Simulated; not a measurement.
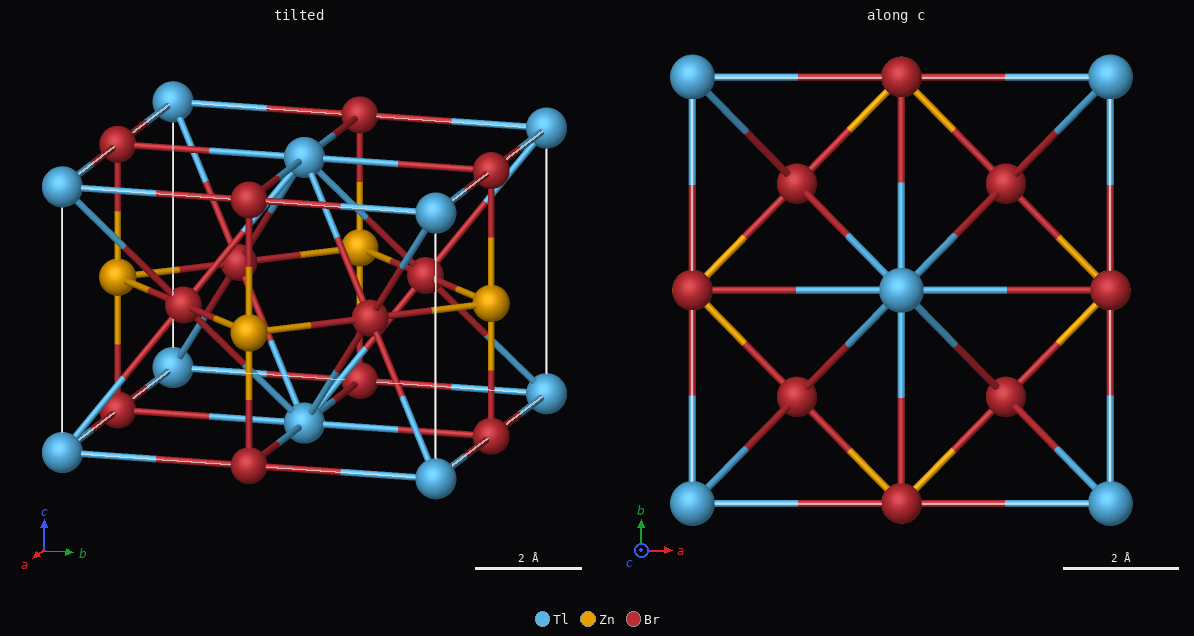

Shown here is a ball-and-stick view of the crystal, taken slightly off an axis and along the c axis. The conventional unit cell is drawn as a box.

TlZnBr3, space group Cmmm (No. 65), a = 7.281 Å, b = 7.428 Å, c = 5.200 Å, α = 90.00°, β = 90.00°, γ = 90.00°. The cell started as a structure type filled with these elements by a generator (whether the compound takes this form wasn't checked). The cell was then strained or its atoms displaced on purpose. It was run through an electronic-structure code as a DFT input.

This one geometry was computed with an electronic-structure code (DFT, plane waves, PAW) at three levels of theory: HSE06, r2SCAN and PBE. It was relaxed with r2SCAN and then strained.

### How does the band gap change with the level of theory?

PBE: a gap of 0.28 eV, indirect; r2SCAN: a gap of 0.87 eV, indirect; HSE06: a gap of 1.47 eV, indirect.

### Collect the results in a table.

| level | cutoff (eV) | k-mesh of the run's cell | gap (eV) | pressure (GPa) |
| --- | --- | --- | --- | --- |
| HSE06 | 420 | 4×4×4 | 1.47 | 0.7 |
| r2SCAN | 500 | 6×6×6 | 0.87 | 0.0 |
| PBE | 420 | 6×6×6 | 0.28 | 1.3 |

Gaps are taken on the k-mesh, the band path or extra points of each run.

Wall-clock times with 5 atoms in the input: PBE single point, 6.8 s; r2SCAN single point, 15 s; HSE06 single point, 1.9 min. They ran on 2 threads of Arm Neoverse V2. The times give a sense of scale, and aren't a controlled comparison. The hosts were shared, and the program was a development build.
